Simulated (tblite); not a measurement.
**Saddle-point search of C$_{5}$H$_{15}$GeN**

- system: C$_{5}$H$_{15}$GeN (GeMe3(NHEt))
- method: GFN2-xTB saddle search (eigenvector following) and harmonic vibrations, gas phase (tblite 0.8.0)

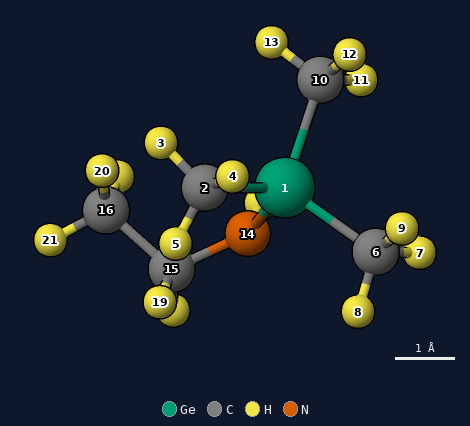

*The input geometry (ball-and-stick view, seen at a tilt; atoms are numbered from 1 in the order of the input). Sticks mark near contacts.*

### Input file
```
{"job": {"xc": "GFN2-xTB", "basis": "xTB", "kind": "saddle"}, "charge": 0, "multiplicity": 1}
Ge     0.413499     0.767419    -0.134352
C      0.561916     0.501973     1.834682
H     -0.414718     0.460675     2.307464
H      1.117675     1.325065     2.273645
H      1.088136    -0.420054     2.061785
C      2.190564     1.262381    -0.875875
H      2.124675     1.403565    -1.949939
H      2.919888     0.480599    -0.684542
H      2.551367     2.186468    -0.434595
C     -0.914074     2.188639    -0.575214
H     -1.035805     2.280466    -1.650916
H     -0.576194     3.146780    -0.192754
H     -1.884790     1.972334    -0.139211
N     -0.070808    -0.791837    -0.997322
C     -0.254325    -2.071026    -0.345181
C     -1.606581    -2.220491     0.349331
H     -0.791635    -0.654526    -1.693169
H     -0.145531    -2.865868    -1.094033
H      0.548544    -2.193940     0.384992
H     -1.708170    -1.464690     1.125814
H     -1.701789    -3.206454     0.799864
H     -2.411844    -2.087478    -0.370473
```

The first line tells a small driver script what to run in tblite; the rest is the geometry in Å.

Hardware: 1 CPU thread, shared host.

Run as:
```bash
OMP_NUM_THREADS=1 python <driver script> task.json out
```

### Output
```
step      E/eV     max force
  0    -630.89559   0.0289
  1    -630.89703   0.0955
  2    -630.89659   0.0343
  3    -630.89727   0.0118
  4    -630.89752   0.0625
  5    -630.89746   0.0107
  6    -630.89769   0.0112
  7    -630.89777   0.0282
  8    -630.89774   0.0068
  9    -630.89780   0.0073
 10    -630.89783   0.0055
 11    -630.89783   0.0000
lowest wavenumbers (cm-1): -51.3 66.8 99.4 108.7 115.6 133.6
```

### Trajectory as extended XYZ (Å, eV, eV/Å), 10 of the 12 frames kept, from step=0 to step=11
```
22
Properties=species:S:1:pos:R:3:forces:R:3 step=0 energy=-630.89559
Ge    0.4135    0.7674   -0.1344    0.0050  -0.0020  -0.0010
C     0.5619    0.5020    1.8347    0.0060  -0.0100   0.0000
H    -0.4147    0.4607    2.3075   -0.0030   0.0130  -0.0030
H     1.1177    1.3251    2.2736   -0.0080  -0.0060   0.0030
H     1.0881   -0.4201    2.0618    0.0170   0.0030   0.0040
C     2.1906    1.2624   -0.8759   -0.0010  -0.0070   0.0010
H     2.1247    1.4036   -1.9499    0.0010  -0.0080  -0.0160
H     2.9199    0.4806   -0.6845   -0.0160   0.0170   0.0060
H     2.5514    2.1865   -0.4346    0.0080  -0.0040   0.0130
C    -0.9141    2.1886   -0.5752    0.0170   0.0060  -0.0050
H    -1.0358    2.2805   -1.6509    0.0050  -0.0110   0.0060
H    -0.5762    3.1468   -0.1928   -0.0030  -0.0090  -0.0010
H    -1.8848    1.9723   -0.1392   -0.0060  -0.0060   0.0030
N    -0.0708   -0.7918   -0.9973   -0.0070   0.0150   0.0000
C    -0.2543   -2.0710   -0.3452    0.0170  -0.0050  -0.0060
C    -1.6066   -2.2205    0.3493   -0.0060  -0.0190   0.0140
H    -0.7916   -0.6545   -1.6932   -0.0020  -0.0140   0.0010
H    -0.1455   -2.8659   -1.0940   -0.0010   0.0120  -0.0070
H     0.5485   -2.1939    0.3850   -0.0100   0.0180  -0.0020
H    -1.7082   -1.4647    1.1258   -0.0150  -0.0070  -0.0050
H    -1.7018   -3.2065    0.7999    0.0150   0.0240  -0.0060
H    -2.4118   -2.0875   -0.3705   -0.0150  -0.0030   0.0010
22
Properties=species:S:1:pos:R:3:forces:R:3 step=1 energy=-630.89703
Ge    0.4171    0.7720   -0.1313    0.0030  -0.0030   0.0000
C     0.5827    0.5047    1.8356    0.0130  -0.0220   0.0630
H    -0.3909    0.3889    2.3079    0.0810   0.0130  -0.0300
H     1.0769    1.3666    2.2796   -0.0420  -0.0720  -0.0220
H     1.1791   -0.3786    2.0581   -0.0480   0.0820  -0.0100
C     2.1926    1.2568   -0.8830    0.0010  -0.0010  -0.0020
H     2.1276    1.3823   -1.9594    0.0010  -0.0020  -0.0020
H     2.9202    0.4767   -0.6798   -0.0060   0.0070   0.0010
H     2.5560    2.1854   -0.4532    0.0020  -0.0040   0.0030
C    -0.9087    2.1955   -0.5657    0.0050   0.0020  -0.0020
H    -1.0328    2.2854   -1.6411    0.0010  -0.0030   0.0020
H    -0.5702    3.1537   -0.1848   -0.0010  -0.0030   0.0000
H    -1.8785    1.9789   -0.1274   -0.0020  -0.0020   0.0010
N    -0.0842   -0.7837   -0.9864   -0.0030   0.0040   0.0000
C    -0.2619   -2.0626   -0.3332    0.0020  -0.0060   0.0010
C    -1.6282   -2.2328    0.3303   -0.0130   0.0050   0.0050
H    -0.8022   -0.6507   -1.6856    0.0000  -0.0050   0.0000
H    -0.1218   -2.8596   -1.0752   -0.0030   0.0140   0.0090
H     0.5246   -2.1661    0.4177   -0.0160   0.0060  -0.0100
H    -1.7723   -1.4615    1.0860   -0.0010  -0.0300  -0.0280
H    -1.7043   -3.2100    0.8027    0.0020   0.0220  -0.0060
H    -2.4207   -2.1415   -0.4118    0.0230  -0.0030   0.0250
22
Properties=species:S:1:pos:R:3:forces:R:3 step=2 energy=-630.89659
Ge    0.4162    0.7694   -0.1328    0.0020   0.0000  -0.0010
C     0.5736    0.5020    1.8351   -0.0010   0.0000  -0.0200
H    -0.4004    0.4457    2.3098   -0.0270   0.0040   0.0070
H     1.1170    1.3321    2.2744    0.0080   0.0190   0.0090
H     1.1149   -0.4109    2.0600    0.0250  -0.0230   0.0050
C     2.1919    1.2627   -0.8785   -0.0010  -0.0040   0.0010
H     2.1271    1.3980   -1.9535    0.0010  -0.0040  -0.0090
H     2.9209    0.4822   -0.6820   -0.0080   0.0080   0.0030
H     2.5528    2.1883   -0.4405    0.0050  -0.0020   0.0070
C    -0.9139    2.1883   -0.5707    0.0090   0.0040  -0.0030
H    -1.0395    2.2753   -1.6462    0.0030  -0.0050   0.0040
H    -0.5773    3.1485   -0.1927   -0.0020  -0.0050  -0.0010
H    -1.8826    1.9705   -0.1307   -0.0020  -0.0030   0.0010
N    -0.0752   -0.7880   -0.9925   -0.0040   0.0080   0.0000
C    -0.2578   -2.0664   -0.3393    0.0090  -0.0020  -0.0030
C    -1.6174   -2.2244    0.3394   -0.0030  -0.0110   0.0080
H    -0.7932   -0.6531   -1.6916   -0.0020  -0.0070   0.0010
H    -0.1339   -2.8627   -1.0842    0.0000   0.0050  -0.0050
H     0.5361   -2.1800    0.4016   -0.0040   0.0100   0.0000
H    -1.7406   -1.4589    1.1031   -0.0080  -0.0020  -0.0010
H    -1.7030   -3.2044    0.8037    0.0080   0.0120  -0.0030
H    -2.4159   -2.1143   -0.3918   -0.0100  -0.0020  -0.0010
22
Properties=species:S:1:pos:R:3:forces:R:3 step=4 energy=-630.89752
Ge    0.4184    0.7739   -0.1303    0.0010  -0.0010   0.0000
C     0.5900    0.5055    1.8358    0.0070  -0.0110   0.0420
H    -0.3806    0.3738    2.3083    0.0540   0.0070  -0.0190
H     1.0699    1.3736    2.2811   -0.0270  -0.0470  -0.0160
H     1.2004   -0.3674    2.0564   -0.0340   0.0520  -0.0070
C     2.1933    1.2555   -0.8856    0.0000   0.0010  -0.0010
H     2.1291    1.3741   -1.9628    0.0000   0.0000   0.0010
H     2.9208    0.4772   -0.6766   -0.0010   0.0010   0.0000
H     2.5564    2.1866   -0.4607    0.0000  -0.0020   0.0000
C    -0.9073    2.1977   -0.5625    0.0020   0.0000   0.0000
H    -1.0316    2.2873   -1.6379    0.0000   0.0000  -0.0010
H    -0.5695    3.1560   -0.1815    0.0010   0.0000   0.0000
H    -1.8769    1.9799   -0.1242   -0.0010   0.0000   0.0010
N    -0.0892   -0.7804   -0.9822   -0.0010   0.0010   0.0000
C    -0.2646   -2.0594   -0.3289    0.0000  -0.0020   0.0020
C    -1.6350   -2.2377    0.3238    0.0020   0.0040  -0.0010
H    -0.8056   -0.6493   -1.6833    0.0000  -0.0010   0.0000
H    -0.1134   -2.8566   -1.0681   -0.0010   0.0050   0.0040
H     0.5156   -2.1562    0.4288   -0.0060   0.0010  -0.0040
H    -1.7935   -1.4630    1.0718    0.0000  -0.0050  -0.0050
H    -1.7053   -3.2111    0.8033    0.0010   0.0000   0.0010
H    -2.4216   -2.1601   -0.4247    0.0040  -0.0010   0.0030
22
Properties=species:S:1:pos:R:3:forces:R:3 step=5 energy=-630.89746
Ge    0.4187    0.7722   -0.1311    0.0000   0.0000   0.0000
C     0.5869    0.5033    1.8354    0.0000  -0.0010  -0.0050
H    -0.3843    0.4005    2.3095   -0.0060  -0.0010   0.0020
H     1.0911    1.3567    2.2781    0.0010   0.0060   0.0030
H     1.1713   -0.3843    2.0571    0.0070  -0.0040   0.0010
C     2.1931    1.2598   -0.8832   -0.0010  -0.0010   0.0010
H     2.1279    1.3903   -1.9589    0.0000  -0.0010  -0.0040
H     2.9201    0.4785   -0.6837   -0.0010   0.0000   0.0010
H     2.5575    2.1857   -0.4487    0.0010   0.0010   0.0020
C    -0.9108    2.1921   -0.5648    0.0020   0.0010   0.0000
H    -1.0379    2.2779   -1.6402    0.0010  -0.0010   0.0010
H    -0.5741    3.1524   -0.1878    0.0000  -0.0010   0.0000
H    -1.8789    1.9738   -0.1234    0.0000   0.0000   0.0000
N    -0.0828   -0.7834   -0.9855   -0.0010   0.0020  -0.0010
C    -0.2627   -2.0612   -0.3309    0.0020  -0.0010   0.0010
C    -1.6312   -2.2315    0.3275   -0.0040   0.0000   0.0020
H    -0.7978   -0.6517   -1.6879    0.0000  -0.0010   0.0010
H    -0.1190   -2.8592   -1.0705    0.0000   0.0030   0.0010
H     0.5201   -2.1625    0.4235   -0.0040   0.0020  -0.0020
H    -1.7813   -1.4561    1.0768   -0.0010  -0.0080  -0.0070
H    -1.7057   -3.2050    0.8066    0.0010   0.0060  -0.0020
H    -2.4203   -2.1480   -0.4178    0.0050  -0.0020   0.0060
22
Properties=species:S:1:pos:R:3:forces:R:3 step=6 energy=-630.89769
Ge    0.4180    0.7740   -0.1308    0.0000   0.0000   0.0000
C     0.5888    0.5047    1.8354    0.0010  -0.0020   0.0080
H    -0.3806    0.3738    2.3074    0.0100   0.0010  -0.0040
H     1.0686    1.3710    2.2814   -0.0060  -0.0080  -0.0030
H     1.1976   -0.3673    2.0559   -0.0050   0.0100  -0.0010
C     2.1935    1.2551   -0.8848    0.0010   0.0000  -0.0010
H     2.1301    1.3745   -1.9619    0.0000   0.0000   0.0010
H     2.9205    0.4762   -0.6759   -0.0010   0.0010   0.0000
H     2.5570    2.1855   -0.4589    0.0000  -0.0010   0.0000
C    -0.9071    2.1980   -0.5634    0.0000   0.0010   0.0000
H    -1.0303    2.2880   -1.6389    0.0000   0.0000   0.0010
H    -0.5698    3.1561   -0.1816    0.0000   0.0000   0.0000
H    -1.8771    1.9799   -0.1261    0.0000   0.0010   0.0000
N    -0.0906   -0.7796   -0.9834   -0.0010   0.0000   0.0000
C    -0.2645   -2.0588   -0.3300    0.0000   0.0000   0.0000
C    -1.6334   -2.2375    0.3253   -0.0010   0.0000   0.0000
H    -0.8082   -0.6483   -1.6831    0.0000   0.0000   0.0010
H    -0.1148   -2.8557   -1.0697    0.0000   0.0010   0.0010
H     0.5171   -2.1557    0.4260   -0.0010   0.0010  -0.0010
H    -1.7913   -1.4617    1.0723    0.0000  -0.0030  -0.0030
H    -1.7019   -3.2103    0.8065    0.0000   0.0020  -0.0010
H    -2.4214   -2.1616   -0.4219    0.0020  -0.0010   0.0020
22
Properties=species:S:1:pos:R:3:forces:R:3 step=7 energy=-630.89777
Ge    0.4180    0.7755   -0.1301    0.0000   0.0000   0.0000
C     0.5916    0.5064    1.8357    0.0030  -0.0040   0.0200
H    -0.3753    0.3483    2.3057    0.0260   0.0030  -0.0090
H     1.0474    1.3846    2.2846   -0.0120  -0.0220  -0.0080
H     1.2237   -0.3499    2.0552   -0.0160   0.0230  -0.0030
C     2.1936    1.2523   -0.8868   -0.0010   0.0000   0.0010
H     2.1280    1.3768   -1.9631    0.0000   0.0000  -0.0030
H     2.9174    0.4691   -0.6833    0.0010  -0.0020   0.0000
H     2.5627    2.1790   -0.4578    0.0000   0.0010   0.0010
C    -0.9044    2.2022   -0.5619    0.0000   0.0000   0.0000
H    -1.0329    2.2881   -1.6370    0.0000   0.0000  -0.0010
H    -0.5616    3.1607   -0.1860    0.0000   0.0000   0.0000
H    -1.8729    1.9897   -0.1186    0.0000   0.0000   0.0000
N    -0.0947   -0.7778   -0.9798    0.0000   0.0000   0.0000
C    -0.2657   -2.0572   -0.3262   -0.0010  -0.0010   0.0000
C    -1.6376   -2.2425    0.3210    0.0000   0.0020   0.0000
H    -0.8120   -0.6479   -1.6800    0.0000   0.0000   0.0000
H    -0.1074   -2.8544   -1.0640    0.0000   0.0020   0.0020
H     0.5117   -2.1489    0.4347   -0.0020   0.0000  -0.0010
H    -1.8056   -1.4655    1.0645    0.0000  -0.0030  -0.0030
H    -1.7027   -3.2142    0.8048    0.0000   0.0010   0.0000
H    -2.4214   -2.1744   -0.4314    0.0030   0.0000   0.0020
22
Properties=species:S:1:pos:R:3:forces:R:3 step=9 energy=-630.89780
Ge    0.4178    0.7755   -0.1303    0.0000   0.0000   0.0000
C     0.5910    0.5062    1.8356    0.0010  -0.0010   0.0050
H    -0.3754    0.3488    2.3054    0.0060   0.0000  -0.0020
H     1.0470    1.3836    2.2846   -0.0030  -0.0050  -0.0020
H     1.2221   -0.3499    2.0552   -0.0040   0.0060  -0.0010
C     2.1937    1.2519   -0.8865    0.0000   0.0000   0.0000
H     2.1287    1.3746   -1.9632    0.0000   0.0000   0.0000
H     2.9178    0.4694   -0.6812    0.0000   0.0000   0.0000
H     2.5620    2.1795   -0.4587    0.0000  -0.0010   0.0000
C    -0.9043    2.2024   -0.5623    0.0000   0.0000   0.0000
H    -1.0307    2.2900   -1.6376    0.0000   0.0000   0.0000
H    -0.5626    3.1605   -0.1842    0.0000   0.0000   0.0000
H    -1.8736    1.9887   -0.1212    0.0010   0.0000   0.0000
N    -0.0954   -0.7774   -0.9803    0.0000   0.0000   0.0000
C    -0.2657   -2.0571   -0.3271    0.0000   0.0000   0.0000
C    -1.6367   -2.2424    0.3219    0.0000   0.0000   0.0000
H    -0.8135   -0.6473   -1.6797    0.0000   0.0000   0.0000
H    -0.1085   -2.8539   -1.0653    0.0000   0.0000   0.0000
H     0.5127   -2.1492    0.4327    0.0000   0.0000   0.0000
H    -1.8035   -1.4658    1.0659    0.0000  -0.0010  -0.0010
H    -1.7014   -3.2143    0.8055    0.0000   0.0000   0.0000
H    -2.4214   -2.1739   -0.4293    0.0010   0.0000   0.0000
22
Properties=species:S:1:pos:R:3:forces:R:3 step=10 energy=-630.89783
Ge    0.4174    0.7766   -0.1300    0.0000   0.0000   0.0000
C     0.5910    0.5076    1.8359    0.0000  -0.0010   0.0040
H    -0.3739    0.3376    2.3042    0.0050   0.0010  -0.0020
H     1.0354    1.3900    2.2864   -0.0020  -0.0040  -0.0020
H     1.2325   -0.3408    2.0554   -0.0030   0.0040   0.0000
C     2.1939    1.2500   -0.8868    0.0020   0.0000   0.0000
H     2.1273    1.3801   -1.9625    0.0000   0.0000   0.0020
H     2.9147    0.4627   -0.6882   -0.0010   0.0020  -0.0010
H     2.5674    2.1731   -0.4536   -0.0010  -0.0020  -0.0010
C    -0.9027    2.2051   -0.5624   -0.0010   0.0010   0.0000
H    -1.0350    2.2870   -1.6375    0.0000   0.0000   0.0020
H    -0.5556    3.1642   -0.1917   -0.0010  -0.0020  -0.0010
H    -1.8702    1.9971   -0.1145    0.0020   0.0010  -0.0010
N    -0.0984   -0.7760   -0.9787    0.0000   0.0000   0.0000
C    -0.2658   -2.0562   -0.3258    0.0000   0.0000   0.0000
C    -1.6376   -2.2458    0.3203    0.0000   0.0000   0.0000
H    -0.8172   -0.6465   -1.6773    0.0000   0.0000   0.0000
H    -0.1046   -2.8527   -1.0636    0.0000   0.0000   0.0000
H     0.5113   -2.1457    0.4356    0.0000   0.0000   0.0000
H    -1.8089   -1.4692    1.0632    0.0000   0.0000   0.0000
H    -1.6998   -3.2175    0.8045    0.0000   0.0000   0.0000
H    -2.4209   -2.1807   -0.4328    0.0000   0.0000   0.0000
22
Properties=species:S:1:pos:R:3:forces:R:3 step=11 energy=-630.89783
Ge    0.4171    0.7769   -0.1300    0.0000   0.0000   0.0000
C     0.5905    0.5079    1.8359    0.0000   0.0000   0.0000
H    -0.3737    0.3334    2.3035    0.0000   0.0000   0.0000
H     1.0306    1.3920    2.2870    0.0000   0.0000   0.0000
H     1.2356   -0.3375    2.0555    0.0000   0.0000   0.0000
C     2.1940    1.2490   -0.8866    0.0000   0.0000   0.0000
H     2.1275    1.3804   -1.9622    0.0000   0.0000   0.0000
H     2.9139    0.4607   -0.6889    0.0000   0.0000   0.0000
H     2.5687    2.1712   -0.4525    0.0000   0.0000   0.0000
C    -0.9021    2.2061   -0.5627    0.0000   0.0000   0.0000
H    -1.0350    2.2873   -1.6378    0.0000   0.0000   0.0000
H    -0.5541    3.1652   -0.1930    0.0000   0.0000   0.0000
H    -1.8694    1.9993   -0.1142    0.0000   0.0000   0.0000
N    -0.0998   -0.7753   -0.9786    0.0000   0.0000   0.0000
C    -0.2659   -2.0558   -0.3261    0.0000   0.0000   0.0000
C    -1.6373   -2.2468    0.3205    0.0000   0.0000   0.0000
H    -0.8195   -0.6457   -1.6764    0.0000   0.0000   0.0000
H    -0.1044   -2.8520   -1.0642    0.0000   0.0000   0.0000
H     0.5116   -2.1450    0.4350    0.0000   0.0000   0.0000
H    -1.8090   -1.4705    1.0637    0.0000   0.0000   0.0000
H    -1.6985   -3.2186    0.8044    0.0000   0.0000   0.0000
H    -2.4208   -2.1821   -0.4322    0.0000   0.0000   0.0000
```

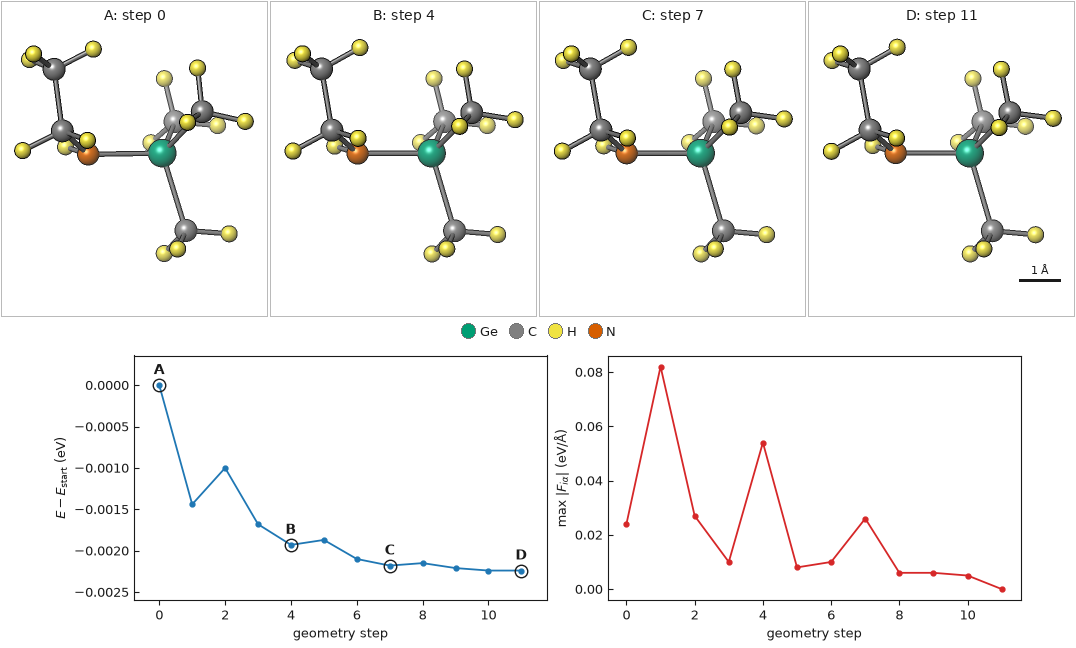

*Frames of the saddle-point search (ball-and-stick view, seen at a tilt) above the curves, on which the letters mark them (steps are counted from 0).*

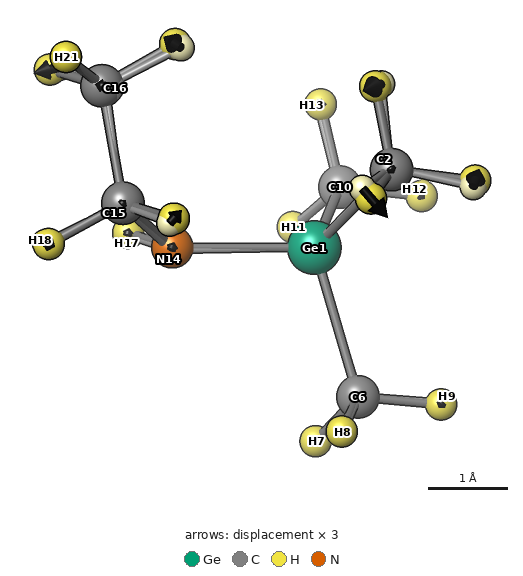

*Start (faint) and end (solid) with the displacements as black arrows, magnified 3 times (ball-and-stick view, seen at a tilt). The two geometries are laid on each other by the best rigid fit.*

After 11 geometry steps the energy has fallen by 0.002 eV. The largest force component goes from 0.024 to under 0.0001 eV/Å. The atom that moves furthest after the best rigid fit is H5 (0.17 Å). Largest moves by element: H 0.17 Å, C 0.05 Å, N 0.04 Å, Ge 0.01 Å. (Atoms are counted from 1 in the order of the input.)

### Key numbers

| quantity | value |
| --- | --- |
| outcome | converged |
| total energy | −630.8978 eV |
| point group | C1 |
| wall time | 9.6 s |
| peak memory | 0.18 GiB |

Hardware used: one thread of Intel Xeon Platinum 8375C. The machine was shared with other jobs.
